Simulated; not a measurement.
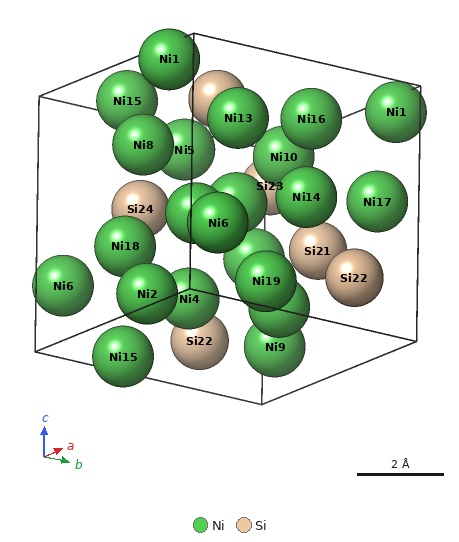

The starting structure (spheres-only view of the cell of the calculation, seen at an oblique angle; atoms are numbered from 1 in the order of the input).

## Run report: Ni19Si5, geometry relaxation (part 1 of 6)

System: Ni19Si5 (disordered cell, 24 atoms in the cell).
Method: DFT PBE, scalar-relativistic, plane waves, PAW.

The run did not end well. It belongs to a series of runs on one base structure; here: the last frame of the dynamics. Figures and captions count atoms from 1; the log counts them from 0 in places.

### The program's output
```
Engine: dft, x86_64-unknown-linux-gnu
Pseudopotentials: kind: paw
Pseudopotential: Ni, paw, valence charge 18, recommended cutoff 420 eV (normal), Ni.paw
Pseudopotential: Si, paw, valence charge 4, recommended cutoff 420 eV (normal), Si.paw
Functional definition: PBE
  parameter kappa = 0.804
  parameter beta = 0.06672455060314922
  exchange = pbe_x(kappa = kappa, mu = beta*pi^2/3)
  correlation = pbe_c(beta = beta)
Crystal: 24 atoms, lattice volume = 278.692 Å³
Basis set: ecut = 420 eV, 5439 PW (Γ), exchange–correlation on 96×90×90 points (8 copies of the dense FFT grid, shifted against one another)
Bands: 240, of which v1, the nominal top of the filled ones, is band 181 counted from 1 (180 counted from 0)
Symmetry: 1 space group operations
k-points: 4 of 8 (time reversal used)
Non-local potential: Ni, projectors of the file, l = 0: 3, l = 1: 2, l = 2: 3, l = 3: 1
Non-local potential: Si, projectors of the file, l = 0: 2, l = 1: 2, l = 2: 2
PAW form: soft (Blöchl's): semilocal exchange-correlation on the pseudo side does not see the compensation charge
PAW one-centre angular grid: Ni, 590 points (default); XC on 64 Gauss nodes
PAW one-centre angular grid: Si, 110 points (default); XC on 64 Gauss nodes
Initial density: superposition of atomic densities (chi_scale 0.1, normalization cell)
Starting moments: Σ|m| = 38 μB on 19 of 24 sites
Initial wavefunctions: pseudopotential atomic-orbital guess
Functional: x = pbe(κ = 0.804, μ = 0.2195149727645171), c = pbe(β = 0.06672455060314922)
SCF iter   1: F=—  HF=-114131.065018 eV  |F-HF|=—  |Δ(HF+E_count)|=         —  Δρ=1.70e-1 (↑1.08e-1 ↓1.70e-1)  dr2=1.48e1  dr2_m=4.84e1  M=13.607 μB ∫|m|=15.597 μB  β_m=0.30  ethr=3.10e-3  ⟨swp⟩=5.0  Hψ=6276  notcnv=0  defer=61
Mixer restart at iter 1: flushing history
preconditioner: auto → Kerker (q_TF=auto, 2.850 Å⁻¹)  [metal: Δε(μ)=0.001 eV  Ē_g=9.952 eV  σ=0.100 eV  W_gap=0.00  n_scr=102 (ndim 8)  ℏωp=32.2 eV  f_vac=0.000  D(μ)=31.93/eV (n_scr^D=444)]
spin=Collinear: Kerker preconditioning applied to the charge; magnetization (m = ρ↑ − ρ↓) channel mixes plain (no charge-response kernel on spin).
spin-set hold released at iteration 1 (the charge has settled, or the pull on large starting moments outlasts its swing): the magnetisation degrees of freedom join the quasi-Newton model from the next iteration; the mixer history was flushed
SCF iter   2: F=—  HF=-114133.156928 eV  |F-HF|=—  |Δ(HF+E_count)|=    2.09e0  Δρ=1.16e-1 (↑9.81e-2 ↓1.16e-1)  dr2=7.94e0  dr2_m=2.75e1  M=12.686 μB ∫|m|=14.708 μB  β_m=0.62  ethr=3.10e-3  ⟨swp⟩=2.5  Hψ=2817  notcnv=0  defer=292
SCF iter   3: F=—  HF=-114150.972293 eV  |F-HF|=—  |Δ(HF+E_count)|=    1.78e1  Δρ=2.55e-1 (↑1.74e-1 ↓2.55e-1)  dr2=4.49e2  dr2_m=1.87e1  M=7.602 μB ∫|m|=9.423 μB  β_m=0.36  ethr=2.19e-3  ⟨swp⟩=4.0  Hψ=3563  notcnv=0  defer=292  recentre
SCF iter   4: F=—  HF=-114142.395093 eV  |F-HF|=—  |Δ(HF+E_count)|=    8.58e0  Δρ=1.37e-1 (↑6.49e-2 ↓1.37e-1)  dr2=7.09e1  dr2_m=9.10e0  M=7.969 μB ∫|m|=9.852 μB  β_m=0.35  ethr=2.19e-3  ⟨swp⟩=5.0  Hψ=4909  notcnv=0  defer=290
SCF iter   5: F=—  HF=-114137.701849 eV  |F-HF|=—  |Δ(HF+E_count)|=    4.69e0  Δρ=5.50e-2 (↑3.73e-2 ↓5.50e-2)  dr2=1.57e1  dr2_m=1.51e0  M=4.373 μB ∫|m|=6.210 μB  β_m=0.31  ethr=2.19e-3  ⟨swp⟩=3.2  Hψ=3706  notcnv=0  defer=292
SCF iter   6: F=—  HF=-114137.325840 eV  |F-HF|=—  |Δ(HF+E_count)|=   3.76e-1  Δρ=3.72e-2 (↑3.08e-2 ↓3.72e-2)  dr2=1.06e1  dr2_m=5.21e-1  M=3.309 μB ∫|m|=4.869 μB  β_m=0.28  ethr=2.19e-3  ⟨swp⟩=2.1  Hψ=2326  notcnv=0  defer=294
SCF iter   7: F=—  HF=-114136.981557 eV  |F-HF|=—  |Δ(HF+E_count)|=   3.44e-1  Δρ=1.85e-2 (↑1.85e-2 ↓1.53e-2)  dr2=2.68e0  dr2_m=1.80e-1  M=2.364 μB ∫|m|=3.708 μB  β_m=0.60  ethr=2.19e-3  ⟨swp⟩=2.0  Hψ=2002  notcnv=0  defer=294
SCF iter   8: F=—  HF=-114137.103877 eV  |F-HF|=—  |Δ(HF+E_count)|=   1.22e-1  Δρ=2.05e-2 (↑1.75e-2 ↓2.05e-2)  dr2=3.77e0  dr2_m=9.72e-2  M=1.963 μB ∫|m|=2.877 μB  β_m=0.59  ethr=7.42e-4  ⟨swp⟩=2.0  Hψ=1785  notcnv=0  defer=294
SCF iter   9: F=—  HF=-114137.377620 eV  |F-HF|=—  |Δ(HF+E_count)|=   2.74e-1  Δρ=3.19e-2 (↑2.56e-2 ↓3.19e-2)  dr2=8.28e0  dr2_m=3.98e-2  M=1.287 μB ∫|m|=1.691 μB  β_m=0.43  ethr=7.42e-4  ⟨swp⟩=2.2  Hψ=2769  notcnv=0  defer=294
SCF iter  10: F=—  HF=-114137.087708 eV  |F-HF|=—  |Δ(HF+E_count)|=   2.90e-1  Δρ=1.55e-2 (↑1.26e-2 ↓1.55e-2)  dr2=1.85e0  dr2_m=1.43e-2  M=1.307 μB ∫|m|=1.693 μB  β_m=0.43  ethr=7.42e-4  ⟨swp⟩=2.0  Hψ=2077  notcnv=0  defer=294
SCF iter  11: F=—  HF=-114137.027535 eV  |F-HF|=—  |Δ(HF+E_count)|=   6.02e-2  Δρ=6.35e-3 (↑6.14e-3 ↓6.35e-3)  dr2=3.70e-1  dr2_m=1.27e-2  M=1.441 μB ∫|m|=1.876 μB  β_m=0.38  ethr=5.11e-4  ⟨swp⟩=2.0  Hψ=1932  notcnv=0  defer=294
SCF iter  12: F=—  HF=-114137.023794 eV  |F-HF|=—  |Δ(HF+E_count)|=   3.74e-3  Δρ=5.18e-3 (↑4.00e-3 ↓5.18e-3)  dr2=1.70e-1  dr2_m=8.55e-3  M=1.293 μB ∫|m|=1.632 μB  β_m=0.32  ethr=1.02e-4  ⟨swp⟩=2.5  Hψ=2258  notcnv=0  defer=294
SCF iter  13: F=—  HF=-114137.021238 eV  |F-HF|=—  |Δ(HF+E_count)|=   2.56e-3  Δρ=3.98e-3 (↑3.12e-3 ↓3.98e-3)  dr2=1.00e-1  dr2_m=5.30e-3  M=1.213 μB ∫|m|=1.501 μB  β_m=0.30  ethr=4.69e-5  ⟨swp⟩=1.9  Hψ=1655  notcnv=0  defer=294
SCF iter  14: F=—  HF=-114137.021594 eV  |F-HF|=—  |Δ(HF+E_count)|=   3.56e-4  Δρ=4.38e-3 (↑2.64e-3 ↓4.38e-3)  dr2=1.09e-1  dr2_m=6.39e-3  M=1.122 μB ∫|m|=1.379 μB  β_m=0.26  ethr=2.77e-5  ⟨swp⟩=1.0  Hψ=1626  notcnv=0  defer=294
SCF iter  15: F=—  HF=-114137.018761 eV  |F-HF|=—  |Δ(HF+E_count)|=   2.83e-3  Δρ=2.05e-3 (↑1.90e-3 ↓2.05e-3)  dr2=2.47e-2  dr2_m=3.57e-3  M=1.051 μB ∫|m|=1.278 μB  β_m=0.28  ethr=2.77e-5  ⟨swp⟩=1.0  Hψ=1626  notcnv=0  defer=294
SCF iter  16: F=—  HF=-114137.020117 eV  |F-HF|=—  |Δ(HF+E_count)|=   1.36e-3  Δρ=2.24e-3 (↑1.73e-3 ↓2.24e-3)  dr2=2.42e-2  dr2_m=3.09e-3  M=0.922 μB ∫|m|=1.128 μB  β_m=0.28  ethr=6.83e-6  ⟨swp⟩=1.6  Hψ=1917  notcnv=0  defer=294
SCF iter  17: F=—  HF=-114137.021284 eV  |F-HF|=—  |Δ(HF+E_count)|=   1.17e-3  Δρ=2.33e-3 (↑2.20e-3 ↓2.33e-3)  dr2=3.96e-2  dr2_m=2.48e-3  M=0.833 μB ∫|m|=1.026 μB  β_m=0.21  ethr=6.68e-6  ⟨swp⟩=1.5  Hψ=1898  notcnv=0  defer=294
SCF iter  18: F=—  HF=-114137.021193 eV  |F-HF|=—  |Δ(HF+E_count)|=   9.13e-5  Δρ=1.56e-3 (↑1.05e-3 ↓1.56e-3)  dr2=1.23e-2  dr2_m=1.29e-3  M=0.744 μB ∫|m|=0.940 μB  β_m=0.22  ethr=6.68e-6  ⟨swp⟩=1.0  Hψ=1626  notcnv=0  defer=294
SCF iter  19: F=—  HF=-114137.021145 eV  |F-HF|=—  |Δ(HF+E_count)|=   4.74e-5  Δρ=1.40e-3 (↑1.40e-3 ↓1.18e-3)  dr2=1.33e-2  dr2_m=9.38e-4  M=0.695 μB ∫|m|=0.883 μB  β_m=0.19  ethr=3.40e-6  ⟨swp⟩=2.6  Hψ=2284  notcnv=0  defer=294
SCF iter  20: F=—  HF=-114137.020800 eV  |F-HF|=—  |Δ(HF+E_count)|=   3.46e-4  Δρ=8.17e-4 (↑6.27e-4 ↓8.17e-4)  dr2=8.83e-4  dr2_m=1.03e-3  M=0.647 μB ∫|m|=0.827 μB  β_m=0.48  ethr=3.40e-6  ⟨swp⟩=1.0  Hψ=1626  notcnv=0  defer=294
SCF iter  21: F=—  HF=-114137.021464 eV  |F-HF|=—  |Δ(HF+E_count)|=   6.65e-4  Δρ=1.00e-3 (↑1.00e-3 ↓9.02e-4)  dr2=6.48e-3  dr2_m=6.03e-4  M=0.633 μB ∫|m|=0.798 μB  β_m=0.27  ethr=2.44e-7  ⟨swp⟩=2.0  Hψ=2481  notcnv=0  defer=294
SCF iter  22: F=—  HF=-114137.021901 eV  |F-HF|=—  |Δ(HF+E_count)|=   4.37e-4  Δρ=1.13e-3 (↑6.51e-4 ↓1.13e-3)  dr2=6.43e-3  dr2_m=5.45e-4  M=0.571 μB ∫|m|=0.704 μB  β_m=0.33  ethr=2.44e-7  ⟨swp⟩=2.0  Hψ=2952  notcnv=0  defer=294
SCF iter  23: F=—  HF=-114137.022134 eV  |F-HF|=—  |Δ(HF+E_count)|=   2.33e-4  Δρ=1.10e-3 (↑1.10e-3 ↓8.75e-4)  dr2=9.42e-3  dr2_m=3.00e-4  M=0.476 μB ∫|m|=0.590 μB  β_m=0.28  ethr=2.44e-7  ⟨swp⟩=2.0  Hψ=3003  notcnv=0  defer=294
SCF iter  24: F=—  HF=-114137.021836 eV  |F-HF|=—  |Δ(HF+E_count)|=   2.98e-4  Δρ=5.07e-4 (↑4.78e-4 ↓5.07e-4)  dr2=1.02e-3  dr2_m=4.11e-4  M=0.428 μB ∫|m|=0.539 μB  β_m=0.64  ethr=2.44e-7  ⟨swp⟩=2.0  Hψ=2490  notcnv=0  defer=294
SCF iter  25: F=—  HF=-114137.022132 eV  |F-HF|=—  |Δ(HF+E_count)|=   2.96e-4  Δρ=1.05e-3 (↑6.55e-4 ↓1.05e-3)  dr2=6.01e-3  dr2_m=2.94e-4  M=0.422 μB ∫|m|=0.526 μB  β_m=0.57  ethr=2.44e-7  ⟨swp⟩=2.0  Hψ=2861  notcnv=0  defer=294  recentre
SCF iter  26: F=—  HF=-114137.022260 eV  |F-HF|=—  |Δ(HF+E_count)|=   1.28e-4  Δρ=9.92e-4 (↑9.92e-4 ↓8.91e-4)  dr2=8.18e-3  dr2_m=2.39e-4  M=0.392 μB ∫|m|=0.490 μB  β_m=0.47  ethr=2.44e-7  ⟨swp⟩=2.0  Hψ=2942  notcnv=0  defer=294
SCF iter  27: F=—  HF=-114137.022673 eV  |F-HF|=—  |Δ(HF+E_count)|=   4.14e-4  Δρ=1.32e-3 (↑1.19e-3 ↓1.32e-3)  dr2=1.49e-2  dr2_m=2.20e-4  M=0.344 μB ∫|m|=0.443 μB  β_m=0.32  ethr=2.44e-7  ⟨swp⟩=2.0  Hψ=3076  notcnv=0  defer=294
SCF iter  28: F=—  HF=-114137.022332 eV  |F-HF|=—  |Δ(HF+E_count)|=   3.41e-4  Δρ=9.26e-4 (↑6.94e-4 ↓9.26e-4)  dr2=6.14e-3  dr2_m=1.71e-4  M=0.326 μB ∫|m|=0.421 μB  β_m=0.25  ethr=2.44e-7  ⟨swp⟩=2.0  Hψ=2978  notcnv=0  defer=294
SCF iter  29: F=—  HF=-114137.022148 eV  |F-HF|=—  |Δ(HF+E_count)|=   1.84e-4  Δρ=3.91e-4 (↑3.60e-4 ↓3.91e-4)  dr2=1.07e-3  dr2_m=1.15e-4  M=0.323 μB ∫|m|=0.413 μB  β_m=0.33  ethr=2.44e-7  ⟨swp⟩=2.0  Hψ=2237  notcnv=0  defer=294
SCF iter  30: F=—  HF=-114137.022142 eV  |F-HF|=—  |Δ(HF+E_count)|=   6.08e-6  Δρ=4.66e-4 (↑2.87e-4 ↓4.66e-4)  dr2=1.33e-3  dr2_m=9.66e-5  M=0.323 μB ∫|m|=0.406 μB  β_m=0.23  ethr=2.44e-7  ⟨swp⟩=1.0  Hψ=1626  notcnv=0  defer=294
SCF iter  31: F=—  HF=-114137.022118 eV  |F-HF|=—  |Δ(HF+E_count)|=   2.33e-5  Δρ=4.48e-4 (↑4.48e-4 ↓2.36e-4)  dr2=1.11e-3  dr2_m=6.57e-5  M=0.313 μB ∫|m|=0.391 μB  β_m=0.29  ethr=2.44e-7  ⟨swp⟩=1.1  Hψ=1627  notcnv=0  defer=294
SCF iter  32: F=—  HF=-114137.022115 eV  |F-HF|=—  |Δ(HF+E_count)|=   3.48e-6  Δρ=2.84e-4 (↑2.11e-4 ↓2.84e-4)  dr2=3.38e-4  dr2_m=6.61e-5  M=0.303 μB ∫|m|=0.377 μB  β_m=0.41  ethr=2.44e-7  ⟨swp⟩=1.0  Hψ=1626  notcnv=0  defer=294
SCF iter  33: F=—  HF=-114137.022174 eV  |F-HF|=—  |Δ(HF+E_count)|=   5.96e-5  Δρ=4.46e-4 (↑4.46e-4 ↓3.22e-4)  dr2=1.44e-3  dr2_m=4.89e-5  M=0.289 μB ∫|m|=0.357 μB  β_m=0.42  ethr=9.32e-8  ⟨swp⟩=2.2  Hψ=2308  notcnv=0  defer=294  recentre
SCF iter  34: F=—  HF=-114137.022198 eV  |F-HF|=—  |Δ(HF+E_count)|=   2.39e-5  Δρ=4.66e-4 (↑3.82e-4 ↓4.66e-4)  dr2=1.60e-3  dr2_m=6.22e-5  M=0.295 μB ∫|m|=0.363 μB  β_m=0.05  ethr=9.32e-8  ⟨swp⟩=2.0  Hψ=2293  notcnv=0  defer=294
SCF iter  35: F=—  HF=-114137.022170 eV  |F-HF|=—  |Δ(HF+E_count)|=   2.82e-5  Δρ=1.96e-4 (↑1.79e-4 ↓1.96e-4)  dr2=1.40e-4  dr2_m=5.39e-5  M=0.287 μB ∫|m|=0.354 μB  β_m=0.11  ethr=9.32e-8  ⟨swp⟩=1.1  Hψ=1627  notcnv=0  defer=294
SCF iter  36: F=—  HF=-114137.022207 eV  |F-HF|=—  |Δ(HF+E_count)|=   3.73e-5  Δρ=1.41e-4 (↑1.37e-4 ↓1.41e-4)  dr2=2.29e-5  dr2_m=4.33e-5  M=0.262 μB ∫|m|=0.322 μB  β_m=0.22  ethr=3.86e-8  ⟨swp⟩=2.0  Hψ=2416  notcnv=0  defer=294
SCF iter  37: F=—  HF=-114137.022075 eV  |F-HF|=—  |Δ(HF+E_count)|=   1.33e-4  Δρ=1.56e-4 (↑9.85e-5 ↓1.56e-4)  dr2=1.39e-5  dr2_m=3.83e-5  M=0.242 μB ∫|m|=0.295 μB  β_m=0.61  ethr=6.32e-9  ⟨swp⟩=2.0  Hψ=3217  notcnv=0  defer=294
SCF iter  38: F=—  HF=-114137.022092 eV  |F-HF|=—  |Δ(HF+E_count)|=   1.75e-5  Δρ=1.58e-4 (↑1.58e-4 ↓1.49e-4)  dr2=1.21e-4  dr2_m=3.14e-5  M=0.240 μB ∫|m|=0.292 μB  β_m=0.29  ethr=3.84e-9  ⟨swp⟩=2.0  Hψ=2941  notcnv=0  defer=294
SCF iter  39: F=—  HF=-114137.022112 eV  |F-HF|=—  |Δ(HF+E_count)|=   2.01e-5  Δρ=2.25e-4 (↑1.58e-4 ↓2.25e-4)  dr2=2.70e-4  dr2_m=2.62e-5  M=0.227 μB ∫|m|=0.275 μB  β_m=0.15  ethr=3.84e-9  ⟨swp⟩=2.0  Hψ=2984  notcnv=0  defer=294
SCF iter  40: F=—  HF=-114137.022117 eV  |F-HF|=—  |Δ(HF+E_count)|=   5.04e-6  Δρ=1.60e-4 (↑1.60e-4 ↓1.07e-4)  dr2=1.04e-4  dr2_m=2.19e-5  M=0.217 μB ∫|m|=0.261 μB  β_m=0.29  ethr=3.84e-9  ⟨swp⟩=2.0  Hψ=2966  notcnv=0  defer=294
SCF iter  41: F=—  HF=-114137.022142 eV  |F-HF|=—  |Δ(HF+E_count)|=   2.45e-5  Δρ=1.53e-4 (↑1.29e-4 ↓1.53e-4)  dr2=1.28e-4  dr2_m=1.62e-5  M=0.178 μB ∫|m|=0.212 μB  β_m=0.32  ethr=3.84e-9  ⟨swp⟩=2.0  Hψ=3076  notcnv=0  defer=294
SCF iter  42: F=—  HF=-114137.022167 eV  |F-HF|=—  |Δ(HF+E_count)|=   2.49e-5  Δρ=1.82e-4 (↑1.82e-4 ↓1.76e-4)  dr2=2.89e-4  dr2_m=1.34e-5  M=0.144 μB ∫|m|=0.171 μB  β_m=0.28  ethr=3.84e-9  ⟨swp⟩=2.0  Hψ=3076  notcnv=0  defer=294
SCF iter  43: F=—  HF=-114137.022158 eV  |F-HF|=—  |Δ(HF+E_count)|=   8.80e-6  Δρ=9.70e-5 (↑8.90e-5 ↓9.70e-5)  dr2=3.30e-5  dr2_m=1.35e-5  M=0.126 μB ∫|m|=0.151 μB  β_m=0.46  ethr=3.84e-9  ⟨swp⟩=2.0  Hψ=3011  notcnv=0  defer=294
SCF iter  44: F=—  HF=-114137.022169 eV  |F-HF|=—  |Δ(HF+E_count)|=   1.13e-5  Δρ=1.73e-4 (↑1.73e-4 ↓1.46e-4)  dr2=2.15e-4  dr2_m=1.27e-5  M=0.103 μB ∫|m|=0.124 μB  β_m=0.27  ethr=3.84e-9  ⟨swp⟩=2.0  Hψ=2963  notcnv=0  defer=294  recentre
SCF iter  45: F=—  HF=-114137.022167 eV  |F-HF|=—  |Δ(HF+E_count)|=   1.96e-6  Δρ=1.12e-4 (↑7.35e-5 ↓1.12e-4)  dr2=5.36e-5  dr2_m=1.13e-5  M=0.099 μB ∫|m|=0.119 μB  β_m=0.46  ethr=3.84e-9  ⟨swp⟩=2.0  Hψ=2938  notcnv=0  defer=294
SCF iter  46: F=—  HF=-114137.022180 eV  |F-HF|=—  |Δ(HF+E_count)|=   1.28e-5  Δρ=1.83e-4 (↑1.64e-4 ↓1.83e-4)  dr2=2.61e-4  dr2_m=9.44e-6  M=0.081 μB ∫|m|=0.098 μB  β_m=0.36  ethr=3.84e-9  ⟨swp⟩=2.0  Hψ=2978  notcnv=0  defer=294  recentre
SCF iter  47: F=—  HF=-114137.022174 eV  |F-HF|=—  |Δ(HF+E_count)|=   6.05e-6  Δρ=1.19e-4 (↑9.21e-5 ↓1.19e-4)  dr2=8.72e-5  dr2_m=8.76e-6  M=0.072 μB ∫|m|=0.087 μB  β_m=0.38  ethr=3.84e-9  ⟨swp⟩=2.0  Hψ=3045  notcnv=0  defer=294
SCF iter  48: F=—  HF=-114137.022178 eV  |F-HF|=—  |Δ(HF+E_count)|=   4.13e-6  Δρ=1.68e-4 (↑1.68e-4 ↓1.26e-4)  dr2=1.83e-4  dr2_m=8.05e-6  M=0.073 μB ∫|m|=0.088 μB  β_m=0.19  ethr=3.84e-9  ⟨swp⟩=2.0  Hψ=2986  notcnv=0  defer=294
SCF iter  49: F=—  HF=-114137.022172 eV  |F-HF|=—  |Δ(HF+E_count)|=   5.81e-6  Δρ=8.07e-5 (↑6.87e-5 ↓8.07e-5)  dr2=3.79e-5  dr2_m=5.41e-6  M=0.060 μB ∫|m|=0.073 μB  β_m=0.23  ethr=3.84e-9  ⟨swp⟩=2.0  Hψ=2937  notcnv=0  defer=294
SCF iter  50: F=—  HF=-114137.022173 eV  |F-HF|=—  |Δ(HF+E_count)|=   3.98e-7  Δρ=8.25e-5 (↑8.25e-5 ↓6.07e-5)  dr2=3.58e-5  dr2_m=3.72e-6  M=0.040 μB ∫|m|=0.050 μB  β_m=0.22  ethr=3.84e-9  ⟨swp⟩=2.0  Hψ=2470  notcnv=0  defer=294
SCF iter  51: F=—  HF=-114137.022172 eV  |F-HF|=—  |Δ(HF+E_count)|=   3.92e-7  Δρ=5.52e-5 (↑5.52e-5 ↓5.30e-5)  dr2=1.54e-5  dr2_m=3.22e-6  M=0.031 μB ∫|m|=0.040 μB  β_m=0.52  ethr=3.84e-9  ⟨swp⟩=2.0  Hψ=2219  notcnv=0  defer=294
SCF iter  52: F=—  HF=-114137.022178 eV  |F-HF|=—  |Δ(HF+E_count)|=   5.94e-6  Δρ=8.99e-5 (↑7.31e-5 ↓8.99e-5)  dr2=5.93e-5  dr2_m=2.32e-6  M=0.033 μB ∫|m|=0.041 μB  β_m=0.67  ethr=3.84e-9  ⟨swp⟩=2.0  Hψ=2130  notcnv=0  defer=294  recentre
SCF iter  53: F=—  HF=-114137.022182 eV  |F-HF|=—  |Δ(HF+E_count)|=   4.04e-6  Δρ=1.18e-4 (↑1.18e-4 ↓1.08e-4)  dr2=1.30e-4  dr2_m=1.70e-6  M=0.028 μB ∫|m|=0.035 μB  β_m=0.68  ethr=3.84e-9  ⟨swp⟩=2.0  Hψ=2386  notcnv=0  defer=294
SCF iter  54: F=—  HF=-114137.022213 eV  |F-HF|=—  |Δ(HF+E_count)|=   3.07e-5  Δρ=3.02e-4 (↑3.02e-4 ↓2.92e-4)  dr2=8.88e-4  dr2_m=1.00e-6  M=0.022 μB ∫|m|=0.027 μB  β_m=0.30  ethr=3.84e-9  ⟨swp⟩=2.0  Hψ=3016  notcnv=0  defer=294  recentre
```

Timing: the PBE cell relaxation behind this (24 atoms in its input) was stopped at its time limit after 17 min of wall time on 2 threads of Intel Xeon at 2.7 GHz, with a peak memory of 2.3 GiB. Launch command: `dft run input.yaml --threads 2 --pin off --max-ram 5120MiB --backend cpu --events-out ev --progress --plain --runs-dir out`. The host was shared, and the program was a development build.
